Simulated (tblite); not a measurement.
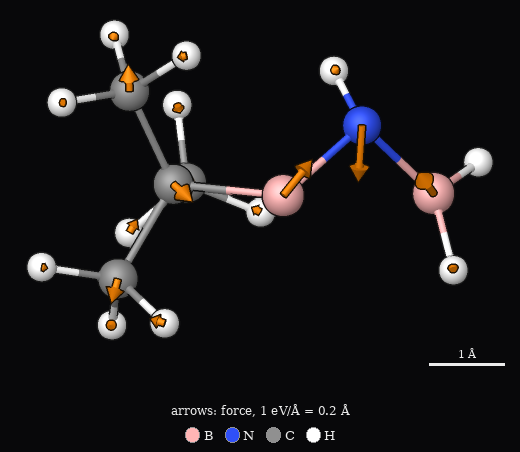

Starting geometry of C4H12B2N (multiplicity 2) with the computed forces as orange arrows. The picture is a ball-and-stick view, seen at a tilt.

These are results of GFN2-xTB geometry optimisation, gas phase in tblite 0.8.0, not measurements. 

> Is this structure relaxed? If not, where do the atoms go?

It isn't relaxed: the largest force vector, on the N atom, is 4.19 eV/Å. The final displacements have little in common with the starting forces (cosine between the two patterns 0.21). The energy falls by 163.7 kJ/mol in 136 geometry steps. An H atom moves most after the best rigid fit: 1.49 Å. By element the largest moves are H 1.49 Å, B 0.78 Å, N 0.69 Å, C 0.57 Å. Some distances before and after: B–N 1.546 → 1.407 Å, B–N 1.516 → 1.404 Å, C–C 1.495 → 1.539 Å, C–H 1.121 → 1.088 Å. Bond angles that change, for instance: B–N–B 104.7° → 128.7°, B–C–C 106.4° → 113.5°, N–B–C 116.2° → 123.0°. Among other motions, groups turn about C–C by about 60°, C–C by about 50°, C–C by about 40°.

Cost: the GFN2-xTB geometry optimisation behind this (19 atoms in its input) took 0.65 s (wall time) on one thread of Arm Neoverse V2, with a peak memory of 0.18 GiB. The host was shared, so the time is rough.
